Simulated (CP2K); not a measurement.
# [PO3]− (metaphosphate (po31-) (8ci,9ci)): MNDOD

What is the energy difference between two shapes of [PO3]− (metaphosphate (po31-) (8ci,9ci)) at MNDOD? Input form: an ASE script.

The results are computed with CP2K 2026.2.

3 further runs of the same task are left out: 3 set aside as unsound or not needed.

**1. The structure to begin with**

[PO3]− has 4 atoms, charge -1, and is taken as a singlet. As SMILES, `O=P(=O)[O-]`. The shape is that of a GFN2-xTB optimisation.

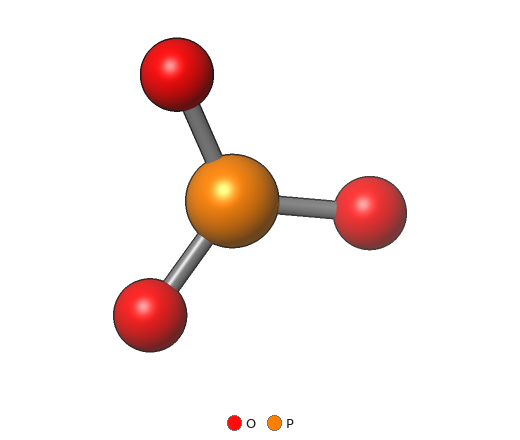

The structure, seen from a chosen angle (oxygen red, phosphorus orange).

**2. Energy and gradient at MNDOD**

molecule.xyz reads:

```xyz
4

O      0.579960    -0.419440    -1.297400
P      0.000330     0.000460    -0.000130
O     -1.057020     1.037780     0.038020
O      0.476740    -0.618790     1.259510
```

run.py reads:

```python
import numpy as np
from ase.io import read
from ase.calculators.cp2k import CP2K

atoms = read("molecule.xyz")
atoms.set_cell([11.6, 11.7, 12.6])
atoms.center()
cp2k_input = """
&FORCE_EVAL
    METHOD QUICKSTEP
    &DFT
        CHARGE -1
        &QS
            METHOD MNDOD
            EPS_DEFAULT 1.0E-10
            &SE
                &COULOMB
                    CUTOFF [angstrom] 50
                    RC_RANGE [angstrom] 0
                &END COULOMB
                &EXCHANGE
                    CUTOFF [angstrom] 50
                    RC_RANGE [angstrom] 0
                &END EXCHANGE
            &END SE
        &END QS
        &POISSON
            PERIODIC NONE
            POISSON_SOLVER ANALYTIC
        &END POISSON
        &SCF
            SCF_GUESS ATOMIC
            EPS_SCF 1.0E-07
            MAX_SCF 40
            &OT
                MINIMIZER DIIS
                PRECONDITIONER FULL_SINGLE_INVERSE
            &END OT
            &OUTER_SCF
                EPS_SCF 1.0E-07
                MAX_SCF 8
            &END OUTER_SCF
        &END SCF
        &PRINT
            &MOMENTS
                PERIODIC F
                REFERENCE COM
                MAX_MOMENT 1
            &END MOMENTS
            &MO_CUBES
                NLUMO 3
                NHOMO -1
                WRITE_CUBE F
            &END MO_CUBES
            &HIRSHFELD OFF
            &END HIRSHFELD
        &END PRINT
    &END DFT
    &SUBSYS
    &END SUBSYS
&END FORCE_EVAL
"""
calculator = CP2K(command="cp2k.psmp -s", label="job", inp=cp2k_input, basis_set=None, basis_set_file=None, potential_file=None, pseudo_potential=None, xc=None, cutoff=None, max_scf=None, charge=None, uks=False,
            force_eval_method=None, print_level="LOW", poisson_solver=None, stress_tensor=False)
atoms.calc = calculator
e = atoms.get_potential_energy()
f = atoms.get_forces()
print(f"energy = {e:.6f} eV")
print("forces (eV/angstrom):")
for s, v in zip(atoms.get_chemical_symbols(), f):
    print(f"{s:2s} {v[0]:10.5f} {v[1]:10.5f} {v[2]:10.5f}")
```

Run with:

```bash
$ OMP_NUM_THREADS=1 python run.py
```

Standard output:

```text
energy = -1107.147789 eV
forces (eV/angstrom):
O     0.66126   -0.47312   -1.47155
P     0.00281   -0.02512    0.04306
O    -1.19075    1.17497    0.04397
O     0.52667   -0.67673    1.38452
```

job.out:

```text
CP2K| version string:                                       CP2K version 2026.2
 CP2K| Input file name                                                   job.inp

[... 19 lines left out ...]
 *** WARNING in qs_kind_types.F:2264 :: Information provided in the input ***
[... 87 lines left out ...]
  Heat of formation [kcal/mol]:                              -256.34712822780205
[... 23 lines left out ...]
  *** SCF run converged in    13 steps ***
[... 11 lines left out ...]
  outer SCF iter =    2 RMS gradient =   0.51E-07 energy =        -40.6869343754
[... 3 lines left out ...]
 SE_DIPOLE| Moment [a.u.]          -0.00108047      -0.00212280       0.00132117
[... 3 lines left out ...]
 *** WARNING in qs_scf_post_se.F:140 :: Printing of MO cube files not ***
[... 28 lines left out ...]
 -------------------------------------------------------------------------------
```

It took 0.94 s on 1 thread of Arm Neoverse V2, shared host.

**3. The distorted shape at the same level**

molecule.xyz reads:

```xyz
4

O      0.495181    -0.337356    -1.417734
P     -0.007769    -0.115094     0.178080
O     -1.029084     0.944620    -0.052531
O      0.468314    -0.592183     1.271752
```

cp2k_ase.py reads:

```python
import numpy as np
from ase.io import read
from ase.calculators.cp2k import CP2K

atoms = read("molecule.xyz")
atoms.set_cell([11.5, 11.5, 12.7])
atoms.center()
template = """
&FORCE_EVAL
  METHOD Quickstep
  &DFT
    CHARGE -1
    ! Quickstep
    &QS
      METHOD MNDOD
      EPS_DEFAULT 1.0E-10
      &SE
        &COULOMB
          CUTOFF [angstrom] 50
          RC_RANGE [angstrom] 0
        &END COULOMB
        &EXCHANGE
          CUTOFF [angstrom] 50
          RC_RANGE [angstrom] 0
        &END EXCHANGE
      &END SE
    &END QS
    ! isolated system
    &POISSON
      PERIODIC NONE
      POISSON_SOLVER ANALYTIC
    &END POISSON
    &SCF
      SCF_GUESS ATOMIC
      EPS_SCF 1.0E-07
      MAX_SCF 40
      &OT
        MINIMIZER DIIS
        PRECONDITIONER FULL_SINGLE_INVERSE
      &END OT
      &OUTER_SCF
        EPS_SCF 1.0E-07
        MAX_SCF 8
      &END OUTER_SCF
    &END SCF
    &PRINT
      &MOMENTS
        PERIODIC F
        REFERENCE COM
        MAX_MOMENT 1
      &END MOMENTS
      &MO_CUBES
        NLUMO 3
        NHOMO -1
        WRITE_CUBE F
      &END MO_CUBES
      &HIRSHFELD OFF
      &END HIRSHFELD
    &END PRINT
  &END DFT
  ! structure
  &SUBSYS
  &END SUBSYS
&END FORCE_EVAL
"""
cp2k = CP2K(command="cp2k.psmp -s", label="mol", inp=template, basis_set=None, basis_set_file=None, potential_file=None, pseudo_potential=None, xc=None, cutoff=None, max_scf=None, charge=None, uks=False,
            force_eval_method=None, print_level="LOW", poisson_solver=None, stress_tensor=False)
atoms.calc = cp2k
print("E / eV:", round(atoms.get_potential_energy(), 6))
forces = atoms.get_forces()
print(np.array2string(forces, precision=5, suppress_small=True))
print("largest force / (eV/A): %.4f" % np.linalg.norm(forces, axis=1).max())
```

Run with:

```bash
$ OMP_NUM_THREADS=1 python cp2k_ase.py
```

Standard output:

```text
E / eV: -1103.366316
[[ -1.25815  -0.49088   7.90254]
 [ -6.48455   9.61984 -31.37059]
 [ -1.80214   1.06239   1.52599]
 [  9.54485 -10.19135  21.94205]]
largest force / (eV/A): 33.4470
```

mol.out:

```text
CP2K| version string:                                       CP2K version 2026.2
 CP2K| Input file name                                                   mol.inp

[... 19 lines left out ...]
 *** WARNING in qs_kind_types.F:2264 :: Information provided in the input ***
[... 87 lines left out ...]
  Heat of formation [kcal/mol]:                              -169.14792077938520
[... 23 lines left out ...]
  *** SCF run converged in    11 steps ***
[... 11 lines left out ...]
  outer SCF iter =    2 RMS gradient =   0.88E-07 energy =        -40.5479677676
[... 3 lines left out ...]
 SE_DIPOLE| Moment [a.u.]          -0.08494737       0.45327298      -1.31931500
[... 3 lines left out ...]
 *** WARNING in qs_scf_post_se.F:140 :: Printing of MO cube files not ***
[... 28 lines left out ...]
 -------------------------------------------------------------------------------
```

It took 0.92 s on 1 thread of Arm Neoverse V2, shared host.

**4. What came out**

At MNDOD:

| quantity | value |
| --- | --- |
| first shape: total energy | -40.68693 Eh |
| first shape: heat of formation | -256.4 kcal/mol |
| distorted shape: total energy | -40.54797 Eh |
| distorted shape: heat of formation | -169.1 kcal/mol |
| energy change with the atoms displaced | 3.781 eV |

In words: With the atoms displaced the energy rises by 3.78 eV (87 kcal/mol). The first shape isn't relaxed at this level, so the change isn't measured from a minimum.
